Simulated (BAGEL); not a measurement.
**HF/6-31G(d) (density fitting with qzvpp-jkfit, spherical functions) run of C3H2ClF (SMILES FC1(Cl)C=C1)**

Aim: the energy change on altering one bond length of C3H2ClF at HF/6-31G* (density fitting with qzvpp-jkfit, spherical functions), from 2 runs. 

The results are computed with BAGEL 1.2.2.

5 further runs of the same task are left out: 3 that didn't finish, 2 set aside as unsound or not needed. Runs told in other sessions of the task aren't counted.

**1. The molecule**

C3H2ClF has 7 atoms, charge 0, and is taken as a singlet. SMILES: `FC1(Cl)C=C1`. Geometry: relaxed at GFN2-xTB.

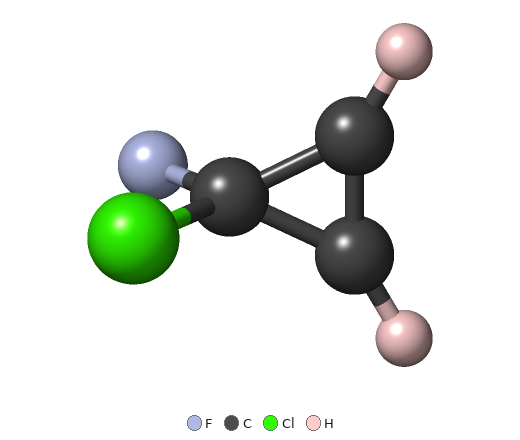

The structure, seen from a chosen angle (fluorine light blue, carbon dark grey, chlorine green, hydrogen pink).

**2. A single-point energy at HF/6-31G(d) (density fitting with qzvpp-jkfit, spherical functions)**

calc.json reads:

```json
{ "bagel" : [

{
  "title" : "molecule",
  "basis" : "6-31gs.json",
  "df_basis" : "qzvpp-jkfit",
  "angstrom" : true,
  "geometry" : [
    { "atom" : "F", "xyz" : [   -0.397780,   -1.782630,    0.122830 ] },
    { "atom" : "C", "xyz" : [    0.191400,   -0.556210,    0.254870 ] },
    { "atom" : "Cl", "xyz" : [    1.625950,   -0.719060,    1.274930 ] },
    { "atom" : "C", "xyz" : [   -0.629560,    0.664080,    0.230480 ] },
    { "atom" : "C", "xyz" : [    0.101430,    0.427680,   -0.835110 ] },
    { "atom" : "H", "xyz" : [   -1.326680,    1.267200,    0.758710 ] },
    { "atom" : "H", "xyz" : [    0.435240,    0.698940,   -1.806710 ] }
  ]
},
{ "title" : "hf" },
{ "title" : "print", "file" : "orbitals.molden", "orbitals" : true }

]}
```

The basis set 6-31G* is read from a file made from the Basis Set Exchange's data (not shown).

The run is started by

```
$ BAGEL_NUM_THREADS=1 BAGEL calc.json > calc.out
```

The log of the run:

```text
* using 1 threads per process

  ===============================================================
  ===============================================================

  *** Geometry ***

  { "atom" : "F", "xyz" : [     -0.751695,     -3.368682,      0.232115 ] },
  { "atom" : "C", "xyz" : [      0.361694,     -1.051085,      0.481634 ] },
  { "atom" : "Cl", "xyz" : [      3.072600,     -1.358826,      2.409269 ] },
  { "atom" : "C", "xyz" : [     -1.189696,      1.254929,      0.435544 ] },
  { "atom" : "C", "xyz" : [      0.191675,      0.808198,     -1.578129 ] },
  { "atom" : "H", "xyz" : [     -2.507062,      2.394661,      1.433754 ] },
  { "atom" : "H", "xyz" : [      0.822484,      1.320805,     -3.414187 ] },

  Number of auxiliary basis functions:      466

  Since a DF basis is specified, we compute 2- and 3-index integrals:
    o Being stored without compression. Storage requirement is 0.023 GB

  Number of basis functions:       78
  Number of electrons      :       46

    * METHOD: MOLECULE                             0.22

  *** RHF ***

  === Nuclear Repulsion ===
   204.1053523775

      * DIIS with orbital gradients will be used.

  === RHF iteration (6-31gs.json) ===
      0       -673.44217195          0.01641200           0.06
      1       -673.54398700          0.00920535           0.05
      2       -673.57664504          0.00182463           0.05
      3       -673.57865406          0.00038883           0.05
      4       -673.57875612          0.00009455           0.05
      5       -673.57876748          0.00002898           0.05
      6       -673.57876827          0.00001103           0.05
      7       -673.57876837          0.00000303           0.05
      8       -673.57876838          0.00000113           0.05
      9       -673.57876838          0.00000050           0.05
     10       -673.57876838          0.00000019           0.05
     11       -673.57876838          0.00000007           0.05
     12       -673.57876838          0.00000002           0.05
     13       -673.57876838          0.00000001           0.05
     14       -673.57876838          0.00000000           0.05
    * SCF iteration converged.

    * Permanent dipole moment:
           (    0.427416,    -1.064594,     0.529479) a.u.

    * METHOD: HF                                   0.95

    * METHOD: PRINT                                0.02

  ===============================================================
```

Wall time 1.3 s (1 thread of Arm Neoverse V1, shared host); peak memory 0.11 GiB.

**3. The distorted shape, same level**

hf.json reads:

```json
{ "bagel" : [

{
  "title" : "molecule",
  "basis" : "6-31gs.json",
  "df_basis" : "qzvpp-jkfit",
  "angstrom" : true,
  "geometry" : [
    { "atom" : "F", "xyz" : [   -0.798347,   -2.108138,    1.288736 ] },
    { "atom" : "C", "xyz" : [   -0.209167,   -0.881718,    1.420776 ] },
    { "atom" : "Cl", "xyz" : [    1.225383,   -1.044568,    2.440836 ] },
    { "atom" : "C", "xyz" : [   -1.030127,    0.338572,    1.396386 ] },
    { "atom" : "C", "xyz" : [   -0.299137,    0.102172,    0.330796 ] },
    { "atom" : "H", "xyz" : [   -1.727247,    0.941692,    1.924616 ] },
    { "atom" : "H", "xyz" : [    0.435240,    0.698940,   -1.806710 ] }
  ]
},
{
  "title" : "hf"
},
{
  "title" : "print",
  "file" : "orbitals.molden",
  "orbitals" : true
}

]}
```

The basis set 6-31G* is read from a file made from the Basis Set Exchange's data (not shown).

The run is started by

```
$ BAGEL_NUM_THREADS=1 BAGEL hf.json > hf.out
```

The log of the run:

```text
* using 1 threads per process

  ===============================================================
  ===============================================================

  *** Geometry ***

  { "atom" : "F", "xyz" : [     -1.508657,     -3.983803,      2.435358 ] },
  { "atom" : "C", "xyz" : [     -0.395268,     -1.666206,      2.684878 ] },
  { "atom" : "Cl", "xyz" : [      2.315638,     -1.973947,      4.612512 ] },
  { "atom" : "C", "xyz" : [     -1.946658,      0.639808,      2.638787 ] },
  { "atom" : "C", "xyz" : [     -0.565287,      0.193077,      0.625114 ] },
  { "atom" : "H", "xyz" : [     -3.264024,      1.779540,      3.636997 ] },
  { "atom" : "H", "xyz" : [      0.822484,      1.320805,     -3.414187 ] },

  Number of auxiliary basis functions:      466

  Since a DF basis is specified, we compute 2- and 3-index integrals:
    o Being stored without compression. Storage requirement is 0.023 GB

  Number of basis functions:       78
  Number of electrons      :       46

    * METHOD: MOLECULE                             0.22

  *** RHF ***

  === Nuclear Repulsion ===
   200.5643336578

      * DIIS with orbital gradients will be used.

  === RHF iteration (6-31gs.json) ===
      0       -673.20265661          0.01626710           0.06
      1       -673.31595837          0.00935821           0.05
      2       -673.35220721          0.00183731           0.05
      3       -673.35524134          0.00069241           0.05
      4       -673.35556663          0.00022554           0.05
      5       -673.35565013          0.00009053           0.05
      6       -673.35566041          0.00003888           0.05
      7       -673.35566232          0.00001725           0.05
      8       -673.35566263          0.00000790           0.05
      9       -673.35566271          0.00000401           0.05
     10       -673.35566272          0.00000181           0.05
     11       -673.35566272          0.00000068           0.05
     12       -673.35566272          0.00000035           0.05
     13       -673.35566272          0.00000017           0.05
     14       -673.35566272          0.00000009           0.05
     15       -673.35566272          0.00000004           0.05
     16       -673.35566272          0.00000002           0.05
     17       -673.35566272          0.00000001           0.05
     18       -673.35566272          0.00000001           0.05
    * SCF iteration converged.

    * Permanent dipole moment:
           (    0.426456,    -0.941900,     0.259028) a.u.

    * METHOD: HF                                   1.16

    * METHOD: PRINT                                0.02

  ===============================================================
```

It took 1.5 s on 1 thread of Arm Neoverse V1, shared host; peak memory 0.11 GiB.

**4. Summary of results**

At HF/6-31G* (density fitting with qzvpp-jkfit, spherical functions):

```
                                                         quantity          value
                                        first shape: total energy  -673.57877 Eh
                                       first shape: dipole moment         3.21 D
                                         first shape: HOMO energy      -11.26 eV
                                         first shape: LUMO energy        3.79 eV
                                       first shape: HOMO–LUMO gap       15.05 eV
                                    distorted shape: total energy  -673.35566 Eh
                                   distorted shape: dipole moment         2.71 D
                                     distorted shape: HOMO energy       -9.93 eV
                                     distorted shape: LUMO energy       -1.11 eV
                                   distorted shape: HOMO–LUMO gap        8.82 eV
energy change with the C5–H7 bond stretched from 1.063 to 2.338 Å       6.071 eV
```

One bond (distorted shape) is far stretched, which a spin-restricted single reference describes badly; a broken-symmetry solution may lie lower. With the C5–H7 bond stretched from 1.063 to 2.338 Å the energy rises by 6.07 eV (586 kJ/mol). The first shape isn't relaxed at this level, so the change isn't measured from a minimum. A restricted reference can't describe the breaking bond well at this length.
